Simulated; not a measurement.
# Random rock-salt alloy of CaS and PbS (64 atoms): a short ab initio trajectory

Wanted: a short trajectory of random rock-salt alloy of CaS and PbS (64 atoms) with its pair distributions.

Program: an electronic-structure code. Level of theory: Kohn-Sham DFT, PBE, PAW (set soft_2), plane waves. Results are calculated unless marked as measured.

**1. Set-up**

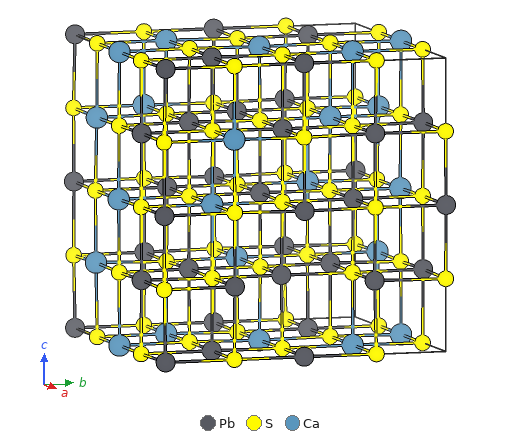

Start, viewed slightly off an axis; lead dark grey, sulfur yellow, calcium blue. Some periodic images of atoms are drawn too.

The cell holds 64 atoms: 20 Pb, 32 S and 12 Ca. Its edges and angles: a = 11.688 Å, b = 11.688 Å, c = 11.688 Å, α = 90.0°, β = 90.0°, γ = 90.0°. It derives from CaS (rock-salt) and PbS, repeated 2×2×2. Rock-salt CaS, 2 x 2 x 2 conventional cells, 20 of 32 Ca sites given to Pb at random (x = 0.625), lattice by Vegard's rule (a = 5.844 Å); not relaxed, displaced by a Gaussian of 0.02 Å.

Limits known from the start: The host structure and its lattice constant were typed by rule, without a check against the phase diagram. Only the Γ point is sampled, in a cell whose shortest periodic width is 12 Å. No spin–orbit coupling is included, so levels derived from the heavy atoms are approximate.

**2. Dynamics at 300 K**

A Langevin thermostat couples each atom to a heat bath, at the price of damped dynamics. The time step is 2.0 fs.

input.yaml reads:

```yaml
crystal:
  lattice:
    - [11.6876, 0.0, 0.0]
    - [0.0, 11.6876, 0.0]
    - [0.0, 0.0, 11.6876]
  atoms:
    - { symbol: Pb, position: [0.00094, 0.0045, 0.00048] }
    - { symbol: S, position: [0.25056, 0.00284, 0.99926] }
    - { symbol: Pb, position: [0.99971, 0.25121, 0.24904] }
    - { symbol: S, position: [0.25227, 0.24834, 0.24745] }
    - { symbol: Ca, position: [0.24919, 0.999, 0.25238] }
    - { symbol: S, position: [0.99996, 0.99994, 0.24786] }
    - { symbol: Ca, position: [0.24807, 0.24857, 0.00026] }
    - { symbol: S, position: [0.00119, 0.2489, 0.00081] }
    - { symbol: Pb, position: [0.00225, 0.00012, 0.49936] }
    - { symbol: S, position: [0.24725, 0.99752, 0.4976] }
    - { symbol: Ca, position: [0.99842, 0.24934, 0.75013] }
    - { symbol: S, position: [0.24647, 0.24995, 0.74903] }
    - { symbol: Ca, position: [0.25041, 0.00163, 0.74653] }
    - { symbol: S, position: [0.99889, 0.99974, 0.74991] }
    - { symbol: Pb, position: [0.25169, 0.25071, 0.50043] }
    - { symbol: S, position: [0.00102, 0.25008, 0.5012] }
    - { symbol: Pb, position: [0.00041, 0.49689, 0.00128] }
    - { symbol: S, position: [0.24846, 0.50142, 0.99704] }
    - { symbol: Pb, position: [0.99693, 0.7482, 0.25051] }
    - { symbol: S, position: [0.25244, 0.74837, 0.25107] }
    - { symbol: Ca, position: [0.24896, 0.49909, 0.25161] }
    - { symbol: S, position: [0.00381, 0.49951, 0.25178] }
    - { symbol: Pb, position: [0.25042, 0.75162, 0.99925] }
    - { symbol: S, position: [0.99944, 0.75397, 0.00067] }
    - { symbol: Pb, position: [0.99781, 0.49968, 0.49698] }
    - { symbol: S, position: [0.25468, 0.49899, 0.50016] }
    - { symbol: Pb, position: [0.99895, 0.74961, 0.75227] }
    - { symbol: S, position: [0.24694, 0.75097, 0.74951] }
    - { symbol: Pb, position: [0.25064, 0.49865, 0.75006] }
    - { symbol: S, position: [0.99836, 0.49719, 0.7482] }
    - { symbol: Ca, position: [0.25008, 0.75085, 0.49928] }
    - { symbol: S, position: [0.9998, 0.75026, 0.50004] }
    - { symbol: Ca, position: [0.50172, 0.00123, 0.99954] }
    - { symbol: S, position: [0.74808, 0.9988, 0.99984] }
    - { symbol: Pb, position: [0.49902, 0.24825, 0.25105] }
    - { symbol: S, position: [0.74997, 0.25114, 0.24883] }
    - { symbol: Pb, position: [0.74792, 0.0006, 0.25096] }
    - { symbol: S, position: [0.50004, 0.001, 0.2482] }
    - { symbol: Pb, position: [0.74863, 0.2499, 0.00122] }
    - { symbol: S, position: [0.49839, 0.25107, 0.00209] }
    - { symbol: Ca, position: [0.50017, 0.99893, 0.49742] }
    - { symbol: S, position: [0.75147, 0.99788, 0.5009] }
    - { symbol: Pb, position: [0.49897, 0.24865, 0.75125] }
    - { symbol: S, position: [0.75258, 0.25096, 0.75197] }
    - { symbol: Pb, position: [0.74824, 0.0007, 0.75105] }
    - { symbol: S, position: [0.50029, 0.00047, 0.74829] }
    - { symbol: Ca, position: [0.74794, 0.25115, 0.49954] }
    - { symbol: S, position: [0.49788, 0.25044, 0.49882] }
    - { symbol: Ca, position: [0.50129, 0.49793, 0.99863] }
    - { symbol: S, position: [0.75092, 0.4999, 0.00086] }
    - { symbol: Pb, position: [0.5013, 0.75021, 0.25208] }
    - { symbol: S, position: [0.74852, 0.74965, 0.24862] }
    - { symbol: Pb, position: [0.74817, 0.49693, 0.24976] }
    - { symbol: S, position: [0.49622, 0.50331, 0.24816] }
    - { symbol: Ca, position: [0.7537, 0.74831, 0.00294] }
    - { symbol: S, position: [0.49887, 0.75057, 0.00214] }
    - { symbol: Pb, position: [0.49972, 0.50082, 0.50087] }
    - { symbol: S, position: [0.75201, 0.49924, 0.49937] }
    - { symbol: Ca, position: [0.50232, 0.7497, 0.74989] }
    - { symbol: S, position: [0.75099, 0.74826, 0.7494] }
    - { symbol: Pb, position: [0.75249, 0.49989, 0.74782] }
    - { symbol: S, position: [0.50093, 0.5006, 0.74791] }
    - { symbol: Pb, position: [0.74895, 0.75222, 0.49997] }
    - { symbol: S, position: [0.50123, 0.74735, 0.50004] }
kpoints:
  mp_grid: { grid: [1, 1, 1] }
hamiltonian:
  xc: pbe
scf:
  occupations: { method: gaussian, width: 0.05 }
output:
  forces: true
  stress: true
md:
  timestep: 2.0
  n_steps: 90
  ensemble: nvt_langevin
  temperature: 300
  initial_velocities: maxwell_boltzmann
  seed: 243
```

Run with:

```bash
dft run input.yaml --threads 4 --pin off --max-ram 8192MiB --backend cpu --events-out ev --progress --plain --runs-dir out
```

Numbers of over 12 decimals in the logs are rounded to 6 here.

What it wrote:

```text
Warning: md: disabling space-group detection — thermal motion breaks the input geometry's symmetry, so no spatial operation reduces the k-mesh or symmetrises the density; time reversal is kept, so that k and −k are solved as one point where they differ and the mesh holds both, and exact exchange and, on two spinor components, a DFT+U term hold to it where the run has them: [...]
Warning: output.stress: scf.convergence.dr2_threshold = 6.4e-8 eV (the default of an md: trajectory) is looser than the 6.4e-9 eV advised for a printed stress (1e-10 eV for each atom of the cell: 64). What an SCF threshold leaves in a stress goes as its square root, and in the free energy as the threshold itself, and one threshold admits the most on a small cell: [...]
Engine: dft, x86_64-unknown-linux-gnu
Pseudopotentials: kind: paw
Pseudopotential: Pb, paw, valence charge 14, recommended cutoff 420 eV (normal), Pb.paw
Pseudopotential: S, paw, valence charge 6, recommended cutoff 420 eV (normal), S.paw
Pseudopotential: Ca, paw, valence charge 10, recommended cutoff 420 eV (normal), Ca.paw
[... 5 lines on functional and potentials left out ...]
Crystal: 64 atoms, lattice volume = 1596.526 Å³
Basis set: ecut = 420 eV, 31343 PW (Γ), exchange–correlation on 160×160×160 points (8 copies of the dense FFT grid, shifted against one another)
Bands: 360, of which v1, the nominal top of the filled ones, is band 296 counted from 1 (295 counted from 0)
Symmetry: 1 space group operations
k-points: 1
[... 7 lines on functional and potentials left out ...]
Initial density: superposition of atomic densities (neutral atoms: chi_scale 0, normalization atom), corrected by the library's trained network
Initial wavefunctions: pseudopotential atomic-orbital guess
Functional: x = pbe(κ = 0.804, μ = 0.219515), c = pbe(β = 0.066725)
SCF iter   1: F=—  HF=-288863.775404 eV  |F-HF|=—  |Δ(HF+E_count)|=         —  Δρ=5.37e-3  dr2=5.77e-1  ethr=1.77e-3  ⟨swp⟩=10.0  Hψ=1898  notcnv=0  defer=27
preconditioner: auto → Resta (q_TF=auto, 2.313 Å⁻¹)  ε∞=3.4  [insulator: Δε(μ)=1.194 eV  Ē_g=14.414 eV  σ=0.050 eV  W_gap=1.00  n_scr=340 (ndim 8)  ℏωp=22.1 eV  f_vac=0.000  D(μ)=0.00/eV (n_scr^D=0)  ε∞_Penn≈3.4]
SCF iter   2: F=—  HF=-288863.672318 eV  |F-HF|=—  |Δ(HF+E_count)|=   1.03e-1  Δρ=2.71e-3  dr2=1.16e-1  ethr=9.75e-5  ⟨swp⟩=2.0  Hψ=441  notcnv=0  defer=52
SCF iter   3: F=—  HF=-288863.654772 eV  |F-HF|=—  |Δ(HF+E_count)|=   1.75e-2  Δρ=7.62e-4  dr2=1.45e-2  ethr=1.96e-5  ⟨swp⟩=2.0  Hψ=399  notcnv=0  defer=52
SCF iter   4: F=—  HF=-288863.653513 eV  |F-HF|=—  |Δ(HF+E_count)|=   1.26e-3  Δρ=1.63e-4  dr2=7.40e-4  ethr=2.45e-6  ⟨swp⟩=2.0  Hψ=416  notcnv=0  defer=52
SCF iter   5: F=—  HF=-288863.653657 eV  |F-HF|=—  |Δ(HF+E_count)|=   1.44e-4  Δρ=6.36e-5  dr2=7.30e-5  ethr=1.25e-7  ⟨swp⟩=2.0  Hψ=447  notcnv=0  defer=52
SCF iter   6: F=—  HF=-288863.656497 eV  |F-HF|=—  |Δ(HF+E_count)|=   2.84e-3  Δρ=1.64e-5  dr2=8.42e-6  ethr=1.23e-8  ⟨swp⟩=2.0  Hψ=595  notcnv=0  defer=52
SCF iter   7: F=—  HF=-288863.656431 eV  |F-HF|=—  |Δ(HF+E_count)|=   6.58e-5  Δρ=5.84e-6  dr2=8.58e-7  ethr=1.42e-9  ⟨swp⟩=2.0  Hψ=476  notcnv=0  defer=60
SCF iter   8: F=—  HF=-288863.656432 eV  |F-HF|=—  |Δ(HF+E_count)|=   6.28e-7  Δρ=2.10e-6  dr2=1.76e-7  ethr=1.45e-10  ⟨swp⟩=2.0  Hψ=578  notcnv=0  defer=60
SCF iter   9: F=-288863.656432 eV  HF=-288863.656432 eV  |F-HF|=9.31e-10  |Δ(HF+E_count)|=   4.30e-8  Δρ=5.96e-7  dr2=1.22e-8  ethr=1.08e-11  ⟨swp⟩=4.0  Hψ=1044  notcnv=0
SCF 1 converged in 9 iterations: F = -288863.656432 eV  dr2 = 1.22e-8
  greatest PAW one-centre occupation: 0.995 electrons in one spin orbital (limit 2), on the Ca atom at site 10 (counted from 0), in its partial waves of l = 0
md step     0: t =     0.00 fs  T =   295.3 K  F+E_penalty+E_count = -288863.65643186 eV  E_kin = 2.443014 eV  P_inst = 3.2459 GPa  (9 SCF iters)
[... from here on, the SCF cycles and remarks between the steps are left out ...]
md step     1: t =     2.00 fs  T =   297.6 K  F+E_penalty+E_count = -288863.64324013 eV  E_kin = 2.461716 eV  P_inst = 3.2508 GPa  (7 SCF iters)
md step     2: t =     4.00 fs  T =   293.9 K  F+E_penalty+E_count = -288863.62551261 eV  E_kin = 2.431544 eV  P_inst = 3.2537 GPa  (7 SCF iters)
md step     3: t =     6.00 fs  T =   290.3 K  F+E_penalty+E_count = -288863.60838470 eV  E_kin = 2.401681 eV  P_inst = 3.2567 GPa  (7 SCF iters)
md step     4: t =     8.00 fs  T =   277.7 K  F+E_penalty+E_count = -288863.59656416 eV  E_kin = 2.297188 eV  P_inst = 3.2533 GPa  (7 SCF iters)
md step     5: t =    10.00 fs  T =   273.9 K  F+E_penalty+E_count = -288863.58981516 eV  E_kin = 2.266185 eV  P_inst = 3.2529 GPa  (5 SCF iters)
md step     6: t =    12.00 fs  T =   293.8 K  F+E_penalty+E_count = -288863.58451041 eV  E_kin = 2.430657 eV  P_inst = 3.2647 GPa  (5 SCF iters)
md step     7: t =    14.00 fs  T =   294.4 K  F+E_penalty+E_count = -288863.57993932 eV  E_kin = 2.435194 eV  P_inst = 3.2650 GPa  (5 SCF iters)
md step     8: t =    16.00 fs  T =   285.6 K  F+E_penalty+E_count = -288863.58088948 eV  E_kin = 2.362310 eV  P_inst = 3.2581 GPa  (5 SCF iters)
md step     9: t =    18.00 fs  T =   286.2 K  F+E_penalty+E_count = -288863.58488989 eV  E_kin = 2.367905 eV  P_inst = 3.2551 GPa  (5 SCF iters)
md step    10: t =    20.00 fs  T =   290.6 K  F+E_penalty+E_count = -288863.58584695 eV  E_kin = 2.403629 eV  P_inst = 3.2539 GPa  (7 SCF iters)
md step    11: t =    22.00 fs  T =   298.4 K  F+E_penalty+E_count = -288863.58418625 eV  E_kin = 2.468513 eV  P_inst = 3.2540 GPa  (5 SCF iters)
md step    12: t =    24.00 fs  T =   290.1 K  F+E_penalty+E_count = -288863.57704734 eV  E_kin = 2.399980 eV  P_inst = 3.2452 GPa  (5 SCF iters)
md step    13: t =    26.00 fs  T =   299.6 K  F+E_penalty+E_count = -288863.56473633 eV  E_kin = 2.478222 eV  P_inst = 3.2459 GPa  (5 SCF iters)
md step    14: t =    28.00 fs  T =   295.7 K  F+E_penalty+E_count = -288863.54725685 eV  E_kin = 2.446609 eV  P_inst = 3.2391 GPa  (5 SCF iters)
md step    15: t =    30.00 fs  T =   304.7 K  F+E_penalty+E_count = -288863.52492265 eV  E_kin = 2.520805 eV  P_inst = 3.2398 GPa  (5 SCF iters)
md step    16: t =    32.00 fs  T =   305.7 K  F+E_penalty+E_count = -288863.49681956 eV  E_kin = 2.528609 eV  P_inst = 3.2362 GPa  (5 SCF iters)
md step    17: t =    34.00 fs  T =   315.3 K  F+E_penalty+E_count = -288863.45892642 eV  E_kin = 2.608217 eV  P_inst = 3.2383 GPa  (5 SCF iters)
md step    18: t =    36.00 fs  T =   309.8 K  F+E_penalty+E_count = -288863.40980359 eV  E_kin = 2.563022 eV  P_inst = 3.2336 GPa  (5 SCF iters)
md step    19: t =    38.00 fs  T =   306.4 K  F+E_penalty+E_count = -288863.35062998 eV  E_kin = 2.535025 eV  P_inst = 3.2313 GPa  (5 SCF iters)
md step    20: t =    40.00 fs  T =   297.1 K  F+E_penalty+E_count = -288863.28882494 eV  E_kin = 2.457926 eV  P_inst = 3.2250 GPa  (7 SCF iters)
md step    21: t =    42.00 fs  T =   297.8 K  F+E_penalty+E_count = -288863.22723061 eV  E_kin = 2.463826 eV  P_inst = 3.2229 GPa  (5 SCF iters)
md step    22: t =    44.00 fs  T =   298.6 K  F+E_penalty+E_count = -288863.16402787 eV  E_kin = 2.470606 eV  P_inst = 3.2201 GPa  (5 SCF iters)
md step    23: t =    46.00 fs  T =   296.2 K  F+E_penalty+E_count = -288863.09939767 eV  E_kin = 2.450716 eV  P_inst = 3.2161 GPa  (5 SCF iters)
[...]
md step    83: t =   166.00 fs  T =   318.6 K  F+E_penalty+E_count = -288862.97502831 eV  E_kin = 2.635846 eV  P_inst = 3.5947 GPa  (5 SCF iters)
md step    84: t =   168.00 fs  T =   295.8 K  F+E_penalty+E_count = -288862.95446295 eV  E_kin = 2.446898 eV  P_inst = 3.5882 GPa  (5 SCF iters)
md step    85: t =   170.00 fs  T =   291.1 K  F+E_penalty+E_count = -288862.93175057 eV  E_kin = 2.408089 eV  P_inst = 3.5920 GPa  (5 SCF iters)
md step    86: t =   172.00 fs  T =   281.6 K  F+E_penalty+E_count = -288862.90855044 eV  E_kin = 2.329175 eV  P_inst = 3.5926 GPa  (5 SCF iters)
md step    87: t =   174.00 fs  T =   280.8 K  F+E_penalty+E_count = -288862.88247305 eV  E_kin = 2.323027 eV  P_inst = 3.5966 GPa  (5 SCF iters)
md step    88: t =   176.00 fs  T =   284.3 K  F+E_penalty+E_count = -288862.85059506 eV  E_kin = 2.351915 eV  P_inst = 3.6014 GPa  (5 SCF iters)
md step    89: t =   178.00 fs  T =   283.6 K  F+E_penalty+E_count = -288862.81902164 eV  E_kin = 2.346174 eV  P_inst = 3.6027 GPa  (5 SCF iters)
md step    90: t =   180.00 fs  T =   270.3 K  F+E_penalty+E_count = -288862.79491936 eV  E_kin = 2.236195 eV  P_inst = 3.5943 GPa  (7 SCF iters)
SCF converged after 7 iterations
Free energy (F): -288862.794919 eV
Harris-Foulkes:  -288862.794919 eV  (|F-HF|=6.69e-9)
Internal energy: -288862.794919 eV  (E = F + TS)
E sigma→0 (E₀):  -288862.794919 eV
Fermi energy:    8.424438 eV
--- Per-component energies (eV) ---
  E_band       = -2720.232930
  E_kinetic    = 12541.895666
  E_local      = -34959.800148  (includes V_loc(G=0)·N_el)
  E_nonlocal   = 8671.962048
  E_hartree    = 13055.679308
  E_xc         = -9216.550060
  E_vxc        = -7556.800433  (∫ρ·V_xc dr)
  E_paw        = -237564.816636  (= ΣΔE_a)
  E_vpaw       = -7528.849631  (= ΣTr[D̂ρ^β])
  E_aug_tail   = 0.000946  (compensation charges beyond the density's cutoff)
  E_ewald      = -41391.166043
  E_smearing   = -0.000000  (= −TS)
  E_closure    = -0.000000  (closes the sum)
  Σ components = -288862.794919   (vs F -288862.794919, Δ=0.00e0)
--- Forces (eV/Å), atoms counted from 1 ---
  atom   1  Pb     0.26786490    -0.19518901     0.16911030
  atom   2  S      0.20551248    -0.69427628    -0.51690080
  atom   3  Pb    -0.29392522    -0.34321391     0.67063926
  atom   4  S     -0.72905610    -0.35465317     0.32797352
  atom   5  Ca     0.52438114    -0.10450504     0.44012296
  atom   6  S     -0.19168030     0.38431150    -0.00312516
  atom   7  Ca     0.40085299     0.89309314     0.07248325
  atom   8  S     -0.28582029     0.06332716     0.13754386
  atom   9  Pb    -0.16318852     0.20584766    -0.33777618
  atom  10  S      0.52605173     0.12623443     0.00698473
  atom  11  Ca    -0.16526493    -0.18293580    -0.68289528
  atom  12  S      0.32846912     0.39389637     0.26375296
  atom  13  Ca     0.46674288     0.17676632     0.00007938
  atom  14  S     -0.02596645     0.11520938     0.54817314
[...]
atom  63  Pb    -0.02585422     0.29522703     0.48142271
  atom  64  S      0.44113131    -0.08193894     0.14886828
  max |Σ_I F_I| component: 8.88e-5 eV/Å
--- Stress (GPa, compression-positive) ---
        2.575897      -0.066553      -0.005844
       -0.066553       4.096488       0.004603
       -0.005844       0.004603       3.661770
  P = ⅓ Tr σ = 3.4447 GPa (34.447 kbar)
--- MD trajectory: 90 steps, t = 0.0 → 180.0 fs ---
  final state: T = 270.3 K   F+E_penalty+E_count = -288862.79491936 eV   E_kin = 2.236195 eV
```

It took 19 min on 4 threads of Intel Xeon Platinum 8375C at 2.90GHz (Ice Lake), shared host; peak memory 2.1 GiB; 59 min of CPU time.

Reading the cycles: dr2 is the Hartree energy of the density residual (eV), the measure of convergence; HF is the Harris–Foulkes estimate of the energy, which meets the free energy F at convergence.

The program notes that the SCF threshold is loose for the stress and it switched symmetry off.

Rows from the run:

```
time (fs)  T (K)  potential (meV/atom)
      0.0    295                   0.0
     12.0    294                   1.1
     24.0    290                   1.2
     36.0    310                   3.9
     48.0    279                   9.7
     60.0    266                  14.2
     72.0    234                  15.0
     84.0    285                  11.2
     96.0    288                   6.9
    108.0    312                   5.5
    120.0    274                   8.4
    132.0    253                  12.5
    144.0    287                  12.7
    156.0    312                  10.6
    168.0    296                  11.0
    180.0    270                  13.5
```

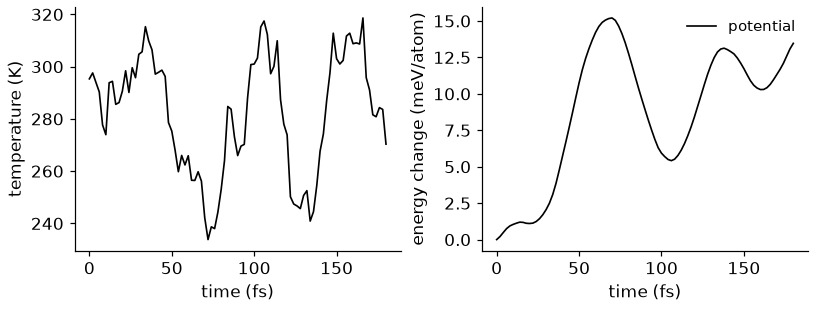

Temperature and energies against time.

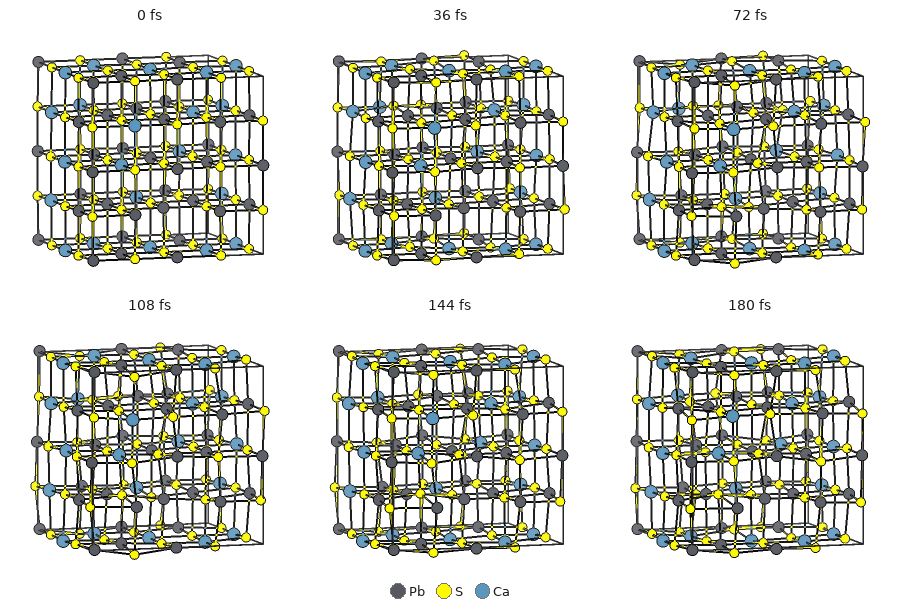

6 frames of the run.

Mean square displacement from the first frame to the last: Pb 0.034 Å², S 0.067 Å², Ca 0.041 Å².

The mean square displacement by time lag:

```
time lag (fs)  Ca (Å²)  Pb (Å²)   S (Å²)
          2.0   6.1e-5   1.3e-5   9.6e-5
          4.0   2.4e-4   5.1e-5   3.8e-4
         12.0  0.00210   4.5e-4  0.00331
         16.0  0.00364   7.8e-4  0.00573
         24.0  0.00770  0.00171   0.0121
         26.0  0.00888  0.00200   0.0139
         30.0   0.0114  0.00261   0.0178
         38.0   0.0168  0.00405   0.0262
         42.0   0.0195  0.00486   0.0304
         48.0   0.0237  0.00616   0.0366
         52.0   0.0264  0.00709   0.0405
         60.0   0.0314  0.00904   0.0476
         64.0   0.0337   0.0101   0.0507
         68.0   0.0359   0.0111   0.0535
         74.0   0.0388   0.0128   0.0570
         78.0   0.0405   0.0139   0.0588
         86.0   0.0432   0.0161   0.0613
         90.0   0.0443   0.0173   0.0620
```

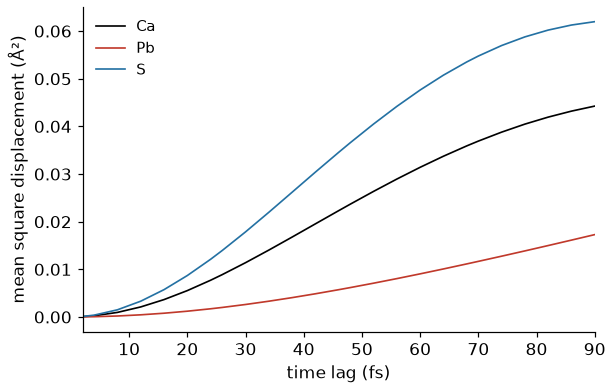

Mean square displacement, plotted against time lag.

Over the second half of 180 fs the temperature averages 285 K with swings of 23 K r.m.s. From first frame to last S has the largest mean square displacement, 0.067 Å² at the end; the farthest move is 0.49 Å. The run spans 0.18 ps, too short for its means to be equilibrium values.

[end of part 1 of 2]

[Logs are printed without paths, hosts, clocks, repeated set-up lines and the standing remarks that a program may print on its own settings, such as how far it seeks lower states.]

[Hosts, paths, dates, database ids (printed as entryN), source tags and the programs' standing remarks are cut or masked in the printed files.]
